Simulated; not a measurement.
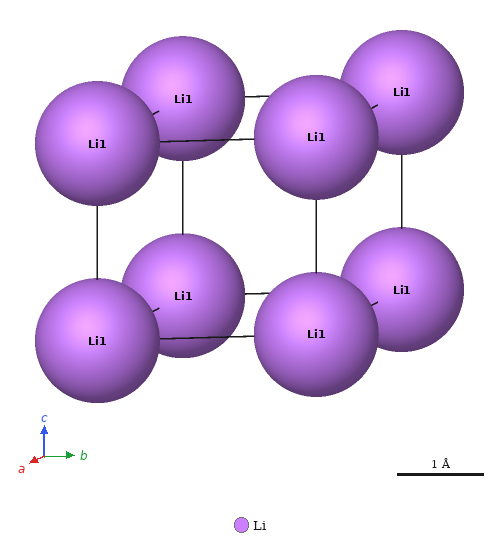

Figure 1. The structure as given in the input (spheres-only view of the cell of the calculation, seen slightly off an axis; atoms are numbered from 1 in the order of the input). An atom can appear more than once, as a periodic image.

# Run report: Li, single-point calculation

- system: Li (P6/mmm, 1 atom in the cell)
- method: DFT, PBE, plane waves, PAW

### Input file
```yaml
crystal:
  lattice:
    - [2.5907034305, 0.0, 0.0]
    - [-1.2953517152, 2.2436149845, 0.0]
    - [0.0, 0.0, 2.3736037955]
  atoms:
    - { symbol: Li, position: [0.0, 0.0, 0.0] }
kpoints:
  mp_grid: { grid: [0, 16, 15] }
scf:
  occupations: { method: fermi_dirac, width: 0.1 }
  max_iter: 100
hamiltonian:
  xc: pbe
  pseudopotentials: { kind: paw }
output:
  forces: true
  stress: true
  eigenvalues: true
  populations: true
```

Command:
```bash
dft run input.yaml --threads 1 --pin off --max-ram 2048MiB --backend cpu --events-out ev --progress --plain --runs-dir out
```

### Output
```
Error: invalid value for `kpoints.mp_grid.grid`: each dimension must be in 1..=255
```

### Outcome

```tsv
quantity	value
outcome	refused by the program
space group (tolerance 0.01 Å)	P6/mmm (191)
hardware	1 thread of Arm Neoverse V1, 112 GiB of memory available, shared host
```

The input was spoiled on purpose: a mesh with a zero or a mesh and a spacing (`kpoints.mp_grid.grid`). The program refused the input: “invalid value for `kpoints.mp_grid.grid`: each dimension must be in 1..=255”

Time and hardware: the run behind this lasted 0.05 s of wall time on one thread of Arm Neoverse V1. The machine was shared, and the program was a development build.
